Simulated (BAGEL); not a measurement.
**A workflow on ZnNH3 (SMILES [NH2][ZnH])**

Aim: a single-point energy (singlet ZnNH3, HF/6-31G*), then the energy (doublet [ZnNH3]−, NEVPT2(11,6)/6-31G*) of H3NZn. 

Program for the calculation: BAGEL 1.2.2.

5 further runs of the same task are left out: 3 that didn't finish, 2 set aside as unsound or not needed.

**1. The structure to begin with**

The species is ZnNH3 (5 atoms), meant as a singlet with charge 0. As SMILES, `[NH2][ZnH]`. The coordinates come from a PBE0-D4/def2-TZVP relaxation.

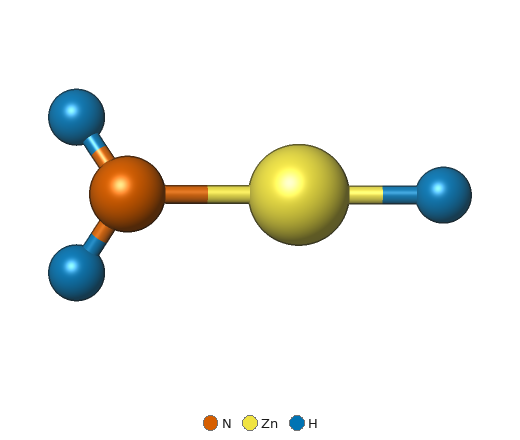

The structure, seen from a chosen angle (nitrogen orange, zinc yellow, hydrogen blue).

**2. A single-point energy at HF/6-31G(d) (DKH2, density fitting with tzvpp-jkfit, spherical functions) (run 1)**

calc.json reads:

```json
{ "bagel": [

{
  "title": "molecule",
  "basis": "6-31gs.json",
  "df_basis": "tzvpp-jkfit",
  "angstrom": true,
  "dkh": true,
  "geometry": [
    { "atom": "N", "xyz": [   -0.144000,   -0.833800,   -0.065600 ] },
    { "atom": "Zn", "xyz": [    0.344900,    0.915600,   -0.097400 ] },
    { "atom": "H", "xyz": [   -1.046100,   -1.111100,   -0.422600 ] },
    { "atom": "H", "xyz": [    0.073200,   -1.402700,    0.739000 ] },
    { "atom": "H", "xyz": [    0.822000,    2.358500,   -0.194900 ] }
  ]
},
{
  "title": "hf"
},
{
  "title": "print",
  "file": "orbitals.molden",
  "orbitals": true
}

]}
```

The basis set 6-31G* is read from a file made from the Basis Set Exchange's data (not shown).

On the command line:

```sh
$ BAGEL_NUM_THREADS=1 BAGEL calc.json > calc.out
```

Output:

```text
* using 1 threads per process

  ===============================================================
  ===============================================================

  *** Geometry ***

  { "atom" : "N", "xyz" : [     -0.272121,     -1.575654,     -0.123966 ] },
  { "atom" : "Zn", "xyz" : [      0.651767,      1.730233,     -0.184059 ] },
  { "atom" : "H", "xyz" : [     -1.976842,     -2.099675,     -0.798598 ] },
  { "atom" : "H", "xyz" : [      0.138328,     -2.650719,      1.396508 ] },
  { "atom" : "H", "xyz" : [      1.553355,      4.456919,     -0.368308 ] },

  Number of auxiliary basis functions:      395

  Since a DF basis is specified, we compute 2- and 3-index integrals:
    o Being stored without compression. Storage requirement is 0.009 GB

  Number of basis functions:       54
  Number of electrons      :       40

    * METHOD: MOLECULE                             0.20

  *** RHF ***

  === Nuclear Repulsion ===
    93.4421714769

      * DIIS with orbital gradients will be used.

  === RHF iteration (6-31gs.json) ===
      0      -1846.08696548          0.02816195           0.03
      1      -1846.19030180          0.01935171           0.03
      2      -1846.26712277          0.00148195           0.03
      3      -1846.26806937          0.00028774           0.03
      4      -1846.26810131          0.00016468           0.03
      5      -1846.26810861          0.00003292           0.03
      6      -1846.26810948          0.00000666           0.03
      7      -1846.26810951          0.00000174           0.03
      8      -1846.26810952          0.00000056           0.03
      9      -1846.26810952          0.00000022           0.03
     10      -1846.26810952          0.00000008           0.03
     11      -1846.26810952          0.00000002           0.03
     12      -1846.26810952          0.00000001           0.03
    * SCF iteration converged.

    * Permanent dipole moment:
           (    0.325278,     0.080568,    -0.293326) a.u.

    * METHOD: HF                                   0.75

    * METHOD: PRINT                                0.01

  ===============================================================
```

It took 1.2 s on 1 thread of Intel Xeon Platinum 8259CL at 2.50GHz (Skylake/Cascade Lake), shared host; peak memory 0.23 GiB.

**3. The doublet anion: a single-point energy at NEVPT2(11,6)/6-31G(d) (DKH2, density fitting with tzvpp-jkfit, spherical functions, 4 states averaged) (run 2)**

nevpt2.json reads:

```json
{ "bagel": [

{
  "title": "molecule",
  "basis": "6-31gs.json",
  "df_basis": "tzvpp-jkfit",
  "angstrom": true,
  "dkh": true,
  "geometry": [
    { "atom": "N", "xyz": [   -0.144000,   -0.833800,   -0.065600 ] },
    { "atom": "Zn", "xyz": [    0.344900,    0.915600,   -0.097400 ] },
    { "atom": "H", "xyz": [   -1.046100,   -1.111100,   -0.422600 ] },
    { "atom": "H", "xyz": [    0.073200,   -1.402700,    0.739000 ] },
    { "atom": "H", "xyz": [    0.822000,    2.358500,   -0.194900 ] }
  ]
},
{ "title": "hf" },
{
  "title": "casscf",
  "nstate": 4,
  "nact": 6,
  "nclosed": 15,
  "charge": -1,
  "nspin": 1,
  "active": [12, 13, 14, 15, 16, 21],
  "maxiter": 200,
  "natocc": true
},
{
  "title": "nevpt2",
  "nstate": 4,
  "nact": 6,
  "nclosed": 15,
  "charge": -1,
  "nspin": 1,
  "active": [12, 13, 14, 15, 16, 21],
  "maxiter": 200,
  "natocc": true,
  "ncore": 5
}

]}
```

The basis set 6-31G* is read from a file made from the Basis Set Exchange's data (not shown).

On the command line:

```sh
$ BAGEL_NUM_THREADS=1 BAGEL nevpt2.json > nevpt2.out
```

Output:

```text
* using 1 threads per process

  ===============================================================
  ===============================================================

  *** Geometry ***

  { "atom" : "N", "xyz" : [     -0.272121,     -1.575654,     -0.123966 ] },
  { "atom" : "Zn", "xyz" : [      0.651767,      1.730233,     -0.184059 ] },
  { "atom" : "H", "xyz" : [     -1.976842,     -2.099675,     -0.798598 ] },
  { "atom" : "H", "xyz" : [      0.138328,     -2.650719,      1.396508 ] },
  { "atom" : "H", "xyz" : [      1.553355,      4.456919,     -0.368308 ] },

  Number of auxiliary basis functions:      395

  Since a DF basis is specified, we compute 2- and 3-index integrals:
    o Being stored without compression. Storage requirement is 0.009 GB

  Number of basis functions:       54
  Number of electrons      :       40

    * METHOD: MOLECULE                             0.20

  *** RHF ***

  === Nuclear Repulsion ===
    93.4421714769

      * DIIS with orbital gradients will be used.

  === RHF iteration (6-31gs.json) ===
      0      -1846.08696548          0.02816195           0.03
      1      -1846.19030180          0.01935171           0.03
      2      -1846.26712277          0.00148195           0.03
      3      -1846.26806937          0.00028774           0.03
      4      -1846.26810131          0.00016468           0.03
      5      -1846.26810861          0.00003292           0.03
      6      -1846.26810948          0.00000666           0.03
      7      -1846.26810951          0.00000174           0.04
      8      -1846.26810952          0.00000056           0.03
      9      -1846.26810952          0.00000022           0.03
     10      -1846.26810952          0.00000008           0.03
     11      -1846.26810952          0.00000002           0.03
     12      -1846.26810952          0.00000001           0.03
    * SCF iteration converged.

    * Permanent dipole moment:
           (    0.325278,     0.080568,    -0.293326) a.u.

    * METHOD: HF                                   0.72

  ---------------------------
      CASSCF calculation
  ---------------------------

    ==== Active orbitals : =====
         Orbital 12
         Orbital 13
         Orbital 14
         Orbital 15
         Orbital 16
         Orbital 21
    ============================

    * nstate   :      4
    * nclosed  :     15
    * nact     :      6
    * nvirt    :     33
  === CASSCF iteration (6-31gs.json) ===

    * Using the second-order algorithm

      0  0     -1846.19380039     6.04e-02      0.03
      0  1     -1845.63443440     0.00e+00      0.03
      0  2     -1845.63356440     0.00e+00      0.03
      0  3     -1845.62992553     0.00e+00      0.03

      1  0     -1846.09335903     3.49e-03      0.35
      1  1     -1845.81125954     0.00e+00      0.35
      1  2     -1845.80789264     0.00e+00      0.35
      1  3     -1845.80151554     0.00e+00      0.35

      2  0     -1846.10827771     4.27e-03      0.32
      2  1     -1845.85609483     0.00e+00      0.32
      2  2     -1845.80432529     0.00e+00      0.32
      2  3     -1845.79605615     0.00e+00      0.32

      3  0     -1846.13835971     8.63e-04      0.35
      3  1     -1845.87922669     0.00e+00      0.35
      3  2     -1845.78646639     0.00e+00      0.35
      3  3     -1845.77686927     0.00e+00      0.35

      4  0     -1846.14034646     1.30e-02      0.58
      4  1     -1845.88646185     0.00e+00      0.58
      4  2     -1845.84569515     0.00e+00      0.58
      4  3     -1845.77365653     0.00e+00      0.58

      5  0     -1846.18498297     9.28e-03      0.42
      5  1     -1845.93477261     0.00e+00      0.42
[... 54 lines of this table left out ...]
     16  1     -1845.93679788     0.00e+00      1.20
     16  2     -1845.89738832     0.00e+00      1.20
     16  3     -1845.71208863     0.00e+00      1.20

     17  0     -1846.17874245     1.47e-02      1.76
     17  1     -1845.93692425     0.00e+00      1.76
     17  2     -1845.89751944     0.00e+00      1.76
     17  3     -1845.71226122     0.00e+00      1.76

     18  0     -1846.17888277     8.20e-03      1.23
     18  1     -1845.93706863     0.00e+00      1.23
     18  2     -1845.89765269     0.00e+00      1.23
     18  3     -1845.71224184     0.00e+00      1.23

  ERROR: EXCEPTION RAISED:  max size reached in AugHess
```

It took 18 s on 1 thread of Intel Xeon Platinum 8259CL at 2.50GHz (Skylake/Cascade Lake), shared host; peak memory 0.23 GiB.

The run stopped without converging.

**4. Outcome**

| quantity | value |
| --- | --- |
| run 1, HF/6-31G*: total energy | -1846.26811 Eh |
| run 1, HF/6-31G*: dipole moment | 1.13 D |
| run 1, HF/6-31G*: HOMO energy | -9.83 eV |
| run 1, HF/6-31G*: LUMO energy | 2.02 eV |
| run 1, HF/6-31G*: HOMO–LUMO gap | 11.85 eV |
| doublet anion | no result (not converged) |

**Reading.** 1 of the 2 runs did not end normally.
